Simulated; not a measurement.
# Calculations on Ga$_{63}$AgAs$_{64}$

### Relaxation

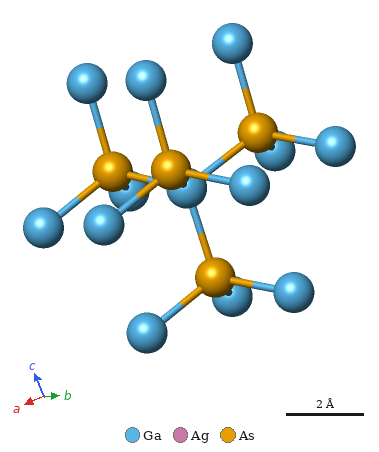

This is the input geometry for a relaxation of a defect cell of composition Ga$_{63}$AgAs$_{64}$ (cell charge −1). A ball-and-stick model of the atoms within 4.2 Å of the atom that moves most (axes of the cell of the calculation), seen from a free direction.

The atoms of the start lie slightly off their symmetric places, so part of the fall in energy undoes that.

Level of theory: DFT, PBEsol, PAW, plane waves.

Set-up: plane-wave cutoff 420 eV; k-point mesh 1 × 1 × 1; mesh shifted by (0.25, 0.25, 0.25); collinear spin; atoms relaxed in a fixed cell; force threshold 0.03 eV/Å; at most 80 steps.

```xyz
128
Lattice="0.0000 11.3200 11.3200 11.3200 0.0000 11.3200 11.3200 11.3200 0.0000" Properties=species:S:1:pos:R:3 pbc="T T T"
Ga   11.3267    0.0461   11.3430
Ga   11.3050    5.6754   16.9797
Ga    5.6873    0.0188    5.6772
Ga    5.6852   16.9646   11.3362
Ga    5.6256    5.7220    5.6520
Ga    5.7099    5.6838   11.3384
Ga    5.6861   11.3136    5.6643
Ga    5.6794   11.2920   11.3208
Ga   11.3200   16.9494   16.9613
Ga   11.3424    5.6648   11.3372
Ga   11.3173   11.2995    5.6506
Ga   11.3321   11.3368   16.9873
Ga   11.3589   16.9822   11.3253
Ga   16.9784   11.3309   11.3181
Ga   16.9561   17.0127   17.0107
Ga    2.8338   14.1267   11.3059
Ga   14.1352   14.1422    5.6728
Ga    2.8440    8.4982    5.6639
Ga    2.8484    8.5003   11.2962
Ga    8.5160   14.1596   16.9516
Ga    8.4916    2.8707   11.3284
Ga    8.5117   19.7861   11.3164
Ga    8.4757    8.5014    5.6466
Ga    8.4871    8.4699   11.3229
Ga   19.8075   19.7942   16.9735
Ga    8.4744   14.1196    5.6582
Ga    8.5003   14.1340   11.3253
Ga   14.1022    8.4675    5.6566
Ga   14.1320    8.5006   11.3512
Ga   14.1136   14.1245   11.3295
Ga   14.1303   14.1787   16.9786
Ga   14.1566   22.6239   14.1428
Ga    2.8355    5.6633    2.8483
Ga   14.1523   16.9681    8.4880
Ga   14.1648   11.3254   19.7626
Ga    8.4646   11.3174   19.7794
Ga    8.4844   16.9697   14.1487
Ga    8.4707    5.6545    8.4726
Ga    8.4989    5.6437   14.1373
Ga   19.8042   11.3007   14.1259
Ga    8.5242   11.3355    8.4824
Ga    8.5022   11.3395   14.1205
Ga   19.8066   16.9854   19.8048
Ga   14.1934   16.9552   19.8071
Ga   14.1584   11.3124    8.5065
Ga   14.1570   11.3266   14.1606
Ga   14.1317   16.9998   14.1580
Ga    0.0109    2.8460    2.8398
Ga   22.6115   19.7934   19.8176
Ga    5.6519   14.1442   14.1402
Ga   16.9878   14.1112    8.4641
Ga    5.6867    8.4820    2.8590
Ga    5.6648    8.4902    8.4770
Ga   16.9985   19.7875   14.1489
Ga   16.9522   14.1393   19.7866
Ga   11.3325    2.8517    8.5156
Ga   11.3122   19.7706   14.1376
Ga   11.3335    8.5005    8.5024
Ga   11.3279    8.4959   14.1447
Ga   11.3452   14.1357    8.5100
Ga   11.3289   14.1546   14.1508
Ga   16.9611    8.4813    8.4834
Ga   16.9832   14.1421   14.1590
Ag   11.3302   11.3450   11.3403
As    1.4124    1.4316    1.4222
As    1.4436    7.0479    7.0705
As    7.0894    1.3782    7.0610
As    7.0737    7.0640    1.4199
As    7.0464    7.0989    7.0553
As    7.0901    7.0493   12.7290
As    7.0380   12.7240    7.0699
As    7.0568   12.7169   12.7589
As   12.7285    7.0733    7.0616
As   12.7484    7.0633   12.7425
As   12.7216   12.7250    7.0779
As   12.7475   12.7354   12.7336
As   12.7243   12.7105   18.4018
As   12.7191   18.4007   12.7224
As   18.3664   12.7485   12.7275
As   18.3970   18.3552   18.3596
As    4.2786    4.2259    1.4094
As    4.2470    4.2439    7.0792
As    4.2022    9.9044    7.0368
As    4.2269    9.9390   12.7531
As    9.9027    4.2174    7.0317
As    9.8645    4.2356   12.7182
As    9.9327    9.9019    1.4474
As    9.9120    9.9262    7.0668
As    9.9227    9.8968   12.7447
As    9.8834    9.8987   18.3991
As    9.9162   15.5657    7.0502
As    9.9069   15.5595   12.7518
As   15.5663    9.9397    7.0962
As   15.5464    9.9374   12.7257
As   15.5889   15.5606   12.7610
As   15.5742   15.5600   18.3650
As    4.2293    1.4054    4.2332
As    4.2963    7.0860    4.2657
As    4.2667    7.0495    9.9243
As    4.2312   12.7402    9.9098
As    9.9182    1.4068    9.9210
As    9.9100    7.0537    4.2440
As    9.9044    7.0513    9.9036
As    9.8732    7.0772   15.5936
As    9.8888   12.7449    4.2606
As    9.8865   12.6932    9.8879
As    9.8948   12.6920   15.5663
As    9.8773   18.3638    9.9162
As   15.5390    7.0923    9.8824
As   15.5644   12.7219    9.9071
As   15.5843   12.7680   15.5924
As   15.5907   18.3817   15.5965
As    1.4151    4.2385    4.2625
As    1.4229    9.9167    9.8993
As    7.0737    4.2474    4.2532
As    7.0569    4.2299    9.9398
As    7.0635    9.9051    4.2584
As    7.0890    9.9155    9.9093
As    7.1208    9.8634   15.5830
As    7.0778   15.5535    9.9448
As   12.7272    4.2631    9.9297
As   12.7431    9.9351    4.2112
As   12.7860    9.8769    9.9180
As   12.7050    9.8842   15.5801
As   12.7070   15.5305    9.9046
As   12.7361   15.5975   15.5575
As   18.4163    9.8857    9.8672
As   18.3749   15.5901   15.5839
```

Where does the relaxation end?

Over 3 geometry steps the energy falls by 0.877 eV per cell of the calculation. Largest force component: 0.77 eV/Å at the start, 0.019 eV/Å at the end. The largest move is that of Ga5, 0.075 Å roughly along [−2 3 −1]. Largest moves by element: Ga 0.075 Å, As 0.067 Å, Ag 0.035 Å. The lattice vectors keep their values. Near-neighbour distances that change, for instance: Ga5–As98 2.356 → 2.453 Å, Ga5–As115 2.496 → 2.454 Å, Ga52–As98 2.421 → 2.455 Å, Ga53–As69 2.422 → 2.455 Å. Among the angles between lasting bonds that change: As82–Ga5–As115 107.1° → 109.4°, As82–Ga5–As98 111.8° → 109.5°. Cost: 38 s on 1 × NVIDIA GB300 Max-Q with 8 threads of Arm Neoverse-V2, peak memory 3.5 GiB.

The end point in the same view:

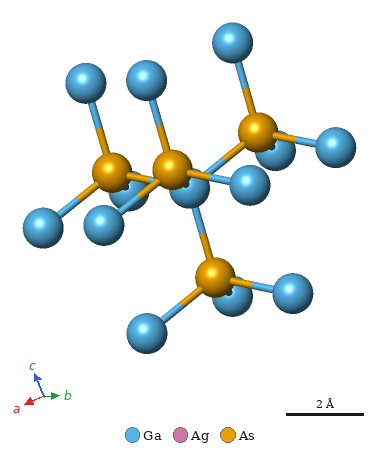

Limits of the set-up: the cell is charged, on a uniform background, and energies carry no finite-size correction.

### Relaxation

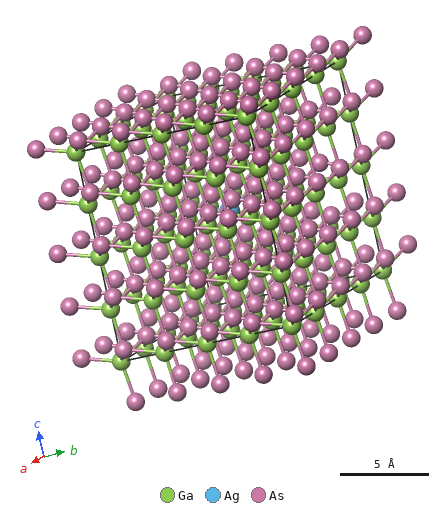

Starting structure of a defect cell of composition Ga₆₃AgAs₆₄. A ball-and-stick model of the cell of the calculation, seen slightly off an axis.

The atoms of the start lie slightly off their symmetric places, so part of the fall in energy undoes that.

Level of theory: DFT, PBEsol, PAW, plane waves.

(plane-wave cutoff 420 eV; k-point mesh 1 × 1 × 1; mesh shifted by (0.25, 0.25, 0.25); collinear spin; atoms relaxed in a fixed cell; force threshold 0.03 eV/Å; at most 80 steps)

```
Ga Ag As
1.0
     0.00000   11.32000   11.32000
    11.32000    0.00000   11.32000
    11.32000   11.32000    0.00000
Ga Ag As
63 1 64
Direct
  0.00276 0.99928 0.00132
  0.50133 0.99864 0.00003
  0.00038 0.50114 0.00127
  0.99893 0.00251 0.49972
  0.25391 0.24539 0.25157
  0.49966 0.50197 0.00244
  0.49876 0.00162 0.50068
  0.74794 0.25213 0.24959
  0.99782 0.50052 0.49948
  0.24998 0.75153 0.25044
  0.24880 0.25037 0.74939
  0.75053 0.75011 0.25095
  0.74861 0.25186 0.75158
  0.25047 0.74936 0.75050
  0.75385 0.74885 0.74904
  0.99818 0.00057 0.24976
  0.25087 0.25026 0.99843
  0.49991 0.00043 0.25081
  0.74859 0.24930 0.00232
  0.99802 0.49947 0.25283
  0.25210 0.74865 0.00150
  0.99783 0.00186 0.75006
  0.25055 0.24827 0.50046
  0.49937 0.50089 0.24886
  0.74912 0.75030 0.99948
  0.49927 0.00057 0.74805
  0.74907 0.25139 0.49952
  0.00097 0.49873 0.74705
  0.25264 0.75011 0.49830
  0.50090 0.49994 0.74685
  0.75207 0.74780 0.50046
  0.99868 0.25068 0.99990
  0.25071 0.00090 0.24958
  0.49929 0.25053 0.99967
  0.74749 0.99832 0.25299
  0.99966 0.74764 0.00012
  0.99973 0.25015 0.49935
  0.24984 0.49862 0.24967
  0.49832 0.75055 0.00024
  0.24834 0.99953 0.74996
  0.49884 0.25049 0.50253
  0.74902 0.49837 0.25270
  0.75016 0.99938 0.75032
  0.99686 0.75288 0.50095
  0.25002 0.50144 0.74930
  0.50045 0.75048 0.50013
  0.75204 0.49867 0.74971
  0.25066 0.00021 0.00075
  0.75086 0.99981 0.99767
  0.99967 0.24946 0.24982
  0.24680 0.50091 0.99977
  0.24975 0.00282 0.49954
  0.49922 0.24963 0.25080
  0.74814 0.50176 0.99987
  0.74972 0.99821 0.49933
  0.00154 0.75072 0.25038
  0.99806 0.25085 0.74846
  0.25042 0.50068 0.50051
  0.49968 0.74986 0.25084
  0.49914 0.25263 0.74960
  0.74985 0.50023 0.50056
  0.00016 0.74926 0.74907
  0.49991 0.75089 0.74939
  0.50155 0.50025 0.50066
  0.06366 0.06197 0.06280
  0.55984 0.06476 0.06276
  0.05962 0.56415 0.06213
  0.06228 0.06315 0.56174
  0.31395 0.30931 0.31316
  0.56043 0.56404 0.06230
  0.56342 0.06112 0.56061
  0.81356 0.31355 0.30984
  0.06212 0.56170 0.56273
  0.31173 0.81394 0.31224
  0.31278 0.31248 0.81134
  0.56190 0.56297 0.56314
  0.81219 0.81341 0.31064
  0.81290 0.31099 0.81261
  0.31403 0.81031 0.81216
  0.80909 0.81278 0.81239
  0.05992 0.06458 0.31339
  0.31255 0.31282 0.06235
  0.56268 0.05895 0.31227
  0.81560 0.31100 0.06240
  0.05947 0.56171 0.31310
  0.31313 0.81038 0.06104
  0.06257 0.06529 0.81216
  0.31277 0.31151 0.56411
  0.56178 0.56408 0.31249
  0.81336 0.81200 0.06109
  0.56094 0.06187 0.81412
  0.81292 0.31357 0.56160
  0.06491 0.56196 0.81315
  0.31434 0.80983 0.56352
  0.56240 0.56490 0.81221
  0.81054 0.81180 0.56401
  0.06225 0.31171 0.06191
  0.31163 0.06520 0.31434
  0.56127 0.31544 0.06148
  0.81355 0.06187 0.31191
  0.06226 0.81415 0.06201
  0.06129 0.31361 0.56183
  0.31141 0.56346 0.31149
  0.56526 0.81227 0.05993
  0.31434 0.06204 0.81153
  0.56071 0.31278 0.56059
  0.81111 0.56401 0.31009
  0.81284 0.06315 0.80941
  0.06341 0.80959 0.56312
  0.31204 0.56315 0.81180
  0.56432 0.81311 0.56360
  0.81217 0.56562 0.81165
  0.31298 0.06356 0.06144
  0.81242 0.06208 0.06362
  0.06302 0.31270 0.31219
  0.31417 0.56390 0.05950
  0.31360 0.06258 0.56140
  0.56253 0.31284 0.31339
  0.80944 0.56715 0.06189
  0.81363 0.06489 0.56036
  0.06473 0.81245 0.31187
  0.06198 0.31003 0.81568
  0.30958 0.56657 0.56294
  0.56358 0.81276 0.30959
  0.56219 0.31277 0.80976
  0.81356 0.56078 0.56432
  0.05904 0.81263 0.81426
  0.56533 0.81134 0.81189
```

Q: Predict the outcome.

A: Ga5 moves most: 0.074 Å roughly along [−3 3 −1]. By element the largest moves are Ga 0.074 Å, As 0.072 Å, Ag 0.026 Å. The cell doesn't change. Some distances before and after: Ga5–As98 2.356 → 2.454 Å, Ga28–As93 2.527 → 2.452 Å, Ga21–As86 2.383 → 2.453 Å, Ga4–As109 2.522 → 2.452 Å. Bond angles that change, for instance: Ga6–As116–Ga51 112.3° → 109.4°, As92–Ga13–As108 107.3° → 109.8°, As96–Ga44–As109 111.7° → 109.3°. The energy falls by 0.829 eV per cell of the calculation in 3 geometry steps. The largest force component goes from 0.77 to 0.0097 eV/Å.

History of the run:

| step | E − E(0), meV/atom | largest force component, eV/Å |
| --- | --- | --- |
| 0 | 0.00 | 0.7674 |
| 1 | -6.11 | 0.1665 |
| 2 | -6.45 | 0.0314 |
| 3 | -6.47 | 0.0097 |

The end point in the same view:

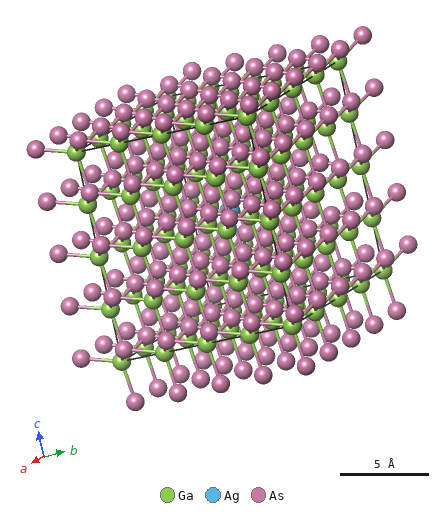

### Defect

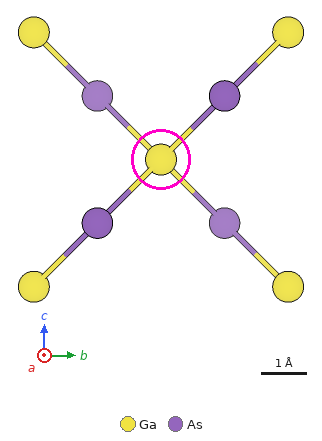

Perfect GaAs. Style: ball-and-stick. Shown: the atoms within 4.6 Å of one point, in a slice 3.4 Å thick across the line of sight, along the a axis.

The calculation used DFT, PBEsol, PAW, plane waves. Settings: plane-wave cutoff 420 eV; k-point mesh 1 × 1 × 1; mesh shifted by (0.25, 0.25, 0.25); collinear spin. Fermi-Dirac smearing of 0.01 eV. A uniform background neutralises the charged cell. The axes drawn are those of the host's conventional cell.

A gallium atom is replaced by silver at the ringed place, in charge state −1. The supercell has 128 sites, and the atoms are relaxed at the host's cell.

Predict the relaxed surroundings of the defect.

Answer. In the host the Ga atom has 4 As at 2.45 Å; the Ag atom ends with 4 As at 2.48 to 2.50 Å. Of the host's atoms, an arsenic atom moves furthest from its site, by 0.06 Å. The cell's net moment is 0.99 μB.

The relaxed defect, seen from the same direction:

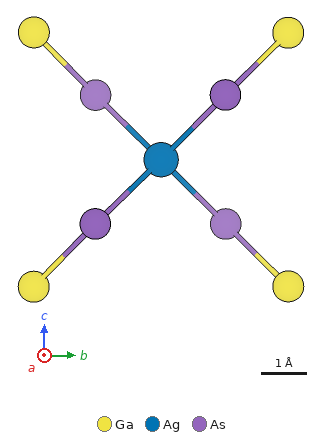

Limits of the set-up: the cell is charged, on a uniform background, and energies carry no finite-size correction.

### Defect

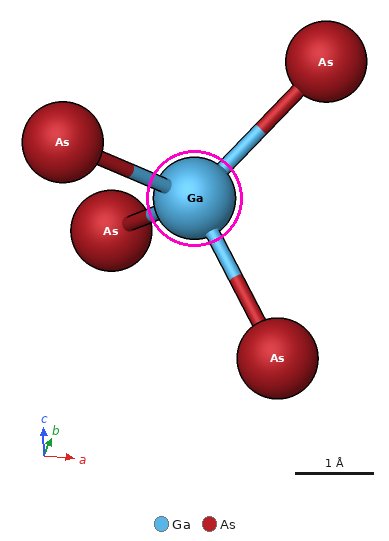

Perfect GaAs. The picture is a ball-and-stick view of the atoms within 3.3 Å of one point, seen from a free direction.

Computed with DFT, PBEsol, PAW, plane waves. Set-up: plane-wave cutoff 420 eV; k-point mesh 1 × 1 × 1; mesh shifted by (0.25, 0.25, 0.25); collinear spin. Fermi-Dirac smearing of 0.01 eV. The axes drawn are those of the host's conventional cell.

A gallium atom is replaced by silver at the ringed place, in charge state 0. The supercell has 128 sites, and the atoms are relaxed at the host's cell.

Question: How do the neighbours respond?

Answer: In the host the Ga atom has 4 As at 2.45 Å; the Ag atom ends with 4 As at 2.48 to 2.51 Å. Of the host's atoms, an arsenic atom moves furthest from its site, by 0.06 Å. The cell's net moment is 1.98 μB.

The relaxed defect, seen from the same direction:

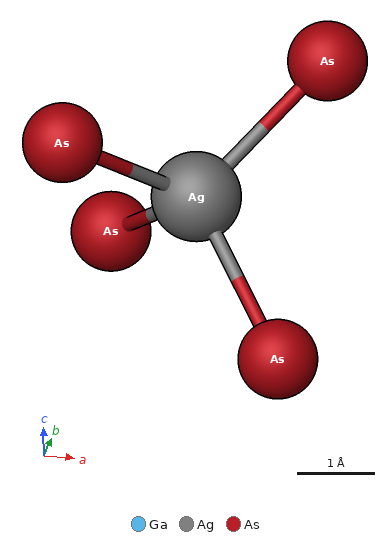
